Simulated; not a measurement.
CH8OSi3

```xyz
13

C    -0.7303    1.3255   -0.4329
O    -0.5036    0.4021   -1.4906
Si   -0.3903   -1.2248   -1.1797
Si    0.7898   -1.2438    0.8532
Si    0.5576    1.0840    0.9670
H    -1.7464    1.2155   -0.0306
H    -0.6649    2.3314   -0.8557
H    -1.7463   -1.8269   -1.0205
H     0.2773   -1.8328   -2.3560
H     2.1992   -1.7026    0.7499
H     0.0976   -1.9691    1.9512
H     1.8278    1.7703    0.6061
H     0.0526    1.6366    2.2535
```

Geometry: PBE0-D4/def2-TZVP.

The calculation used RKS PBE0-D4/def2-TZVPP.

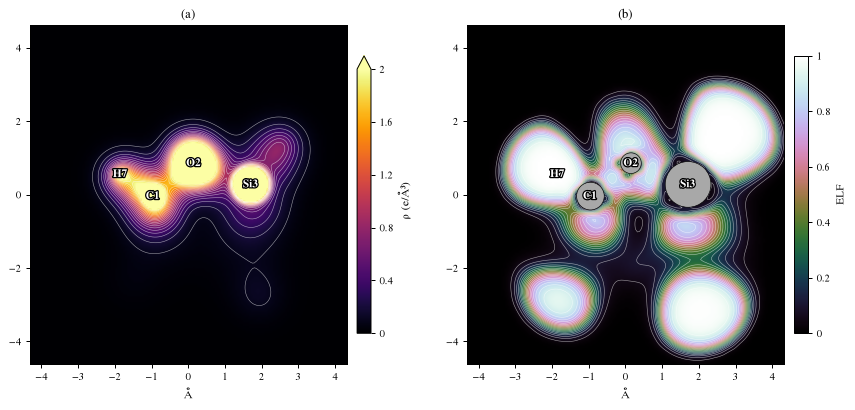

Figure 1. (a) electron density; (b) electron localisation function on the plane of atoms C1, O2 and Si3. Grey discs cover the atomic cores in the ELF map.

> Interpret the plot.

The plane passes through C, O, Si and H nuclei.
C–O (1.42 Å): ρ is about 2 e/Å³ halfway, with its minimum of 1.7 e/Å³ about 0.5 Å from C; the ELF peaks at about 0.85 between the atoms, as expected for a polar covalent bond.
Si–O (1.66 Å): the density is about 1.1 e/Å³ at the midpoint; the ELF peaks at about 0.85 between the atoms, as expected for a shared but strongly polarised pair.
C–H (1.09 Å): ρ at the midpoint is about 2 e/Å³; the ELF climbs to about 1 towards the hydrogen, as it does in any bond to H; an ordinary covalent bond to hydrogen.
The ELF also peaks beside O2, away from the bonds: lone-pair regions.

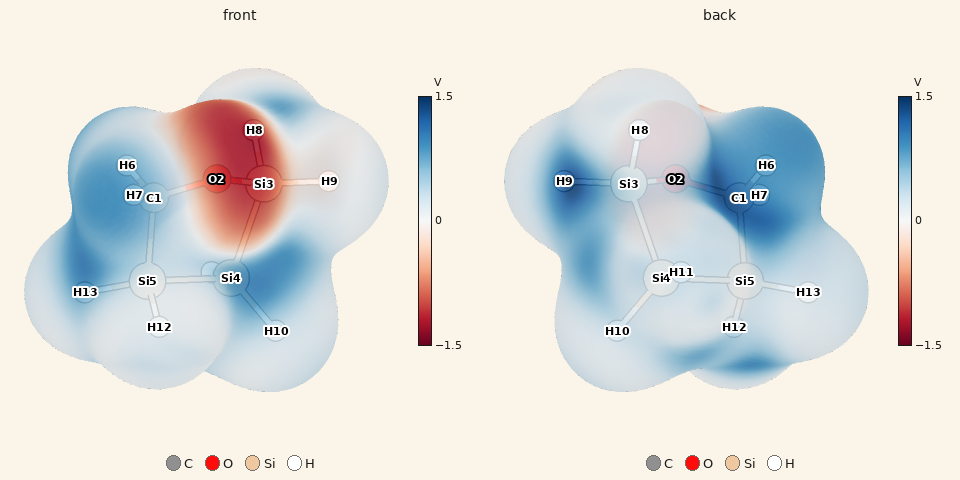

Figure 2. The molecular electrostatic potential painted on the density surface at 0.002 e/bohr³, seen from the front and from behind; red is negative and blue positive.

> Describe the electrostatic potential map.

The most negative region (about −1.2 V) lies over O2, the most positive (about +1.3 V) over Si3, Si4 and Si5. O2 is a likely acceptor of a hydrogen bond.

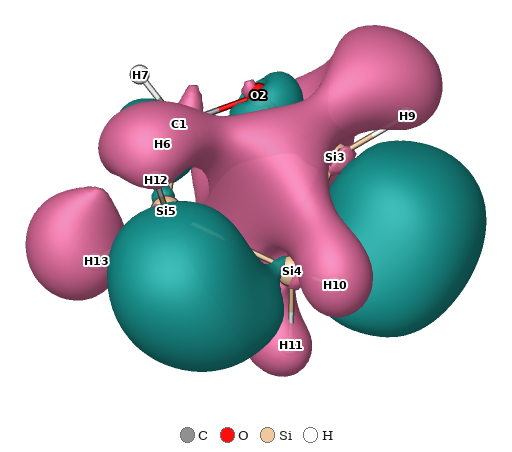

Figure 3. The LUMO at ±0.06 Å⁻³ᐟ² (teal and pink are the two phases), seen at a tilt.

> Describe this orbital and give its energy.

It lies mainly on Si3 (about 30 %), Si4 (about 20 %) and Si5 (about 20 %). Its energy is −0.59 eV.

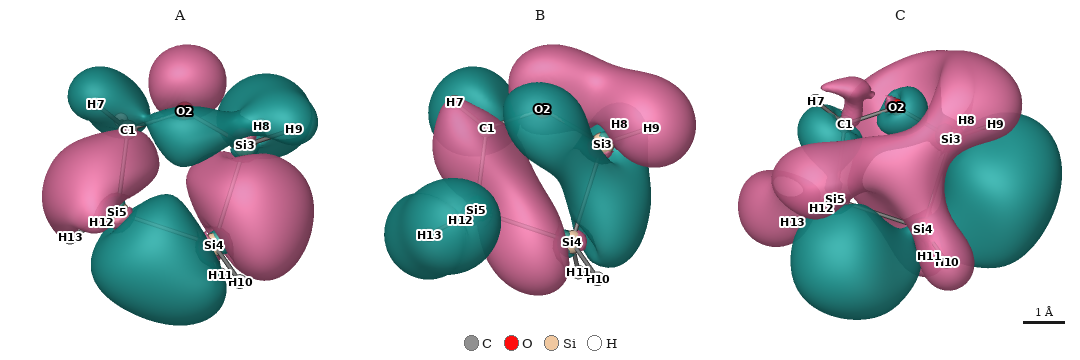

Figure 4. Three frontier orbitals at ±0.05 Å⁻³ᐟ² (teal and pink are the two phases), in no order.

> Order the three orbitals by energy and name them.

B is the HOMO−1 (−8.12 eV). Its weight (Hirshfeld) is mainly on O2 (about 30 %), Si5 (about 15 %), C1 (about 10 %), Si3 (about 10 %) and Si4 (about 10 %). A is the HOMO (−7.26 eV). By Hirshfeld shares it lies mainly on Si4 (about 30 %), Si5 (about 20 %), O2 (about 15 %), Si3 (about 15 %) and C1 (about 10 %). C is the LUMO (−0.59 eV). By Hirshfeld shares it lies mainly on Si3 (about 30 %), Si4 (about 20 %) and Si5 (about 20 %).

> What is the HOMO–LUMO gap?

6.67 eV between the orbital energies.

Run time: the PBE0-D4/def2-TZVPP single point behind this (13 atoms in its input) took 6.5 s of wall time on 4 threads of Intel Xeon Platinum 8375C. The command was `dft run in.yaml --threads 4 --pin off --events-out ev --progress --plain --max-ram 10444MiB`. The host was shared with other jobs. The program was a development build.
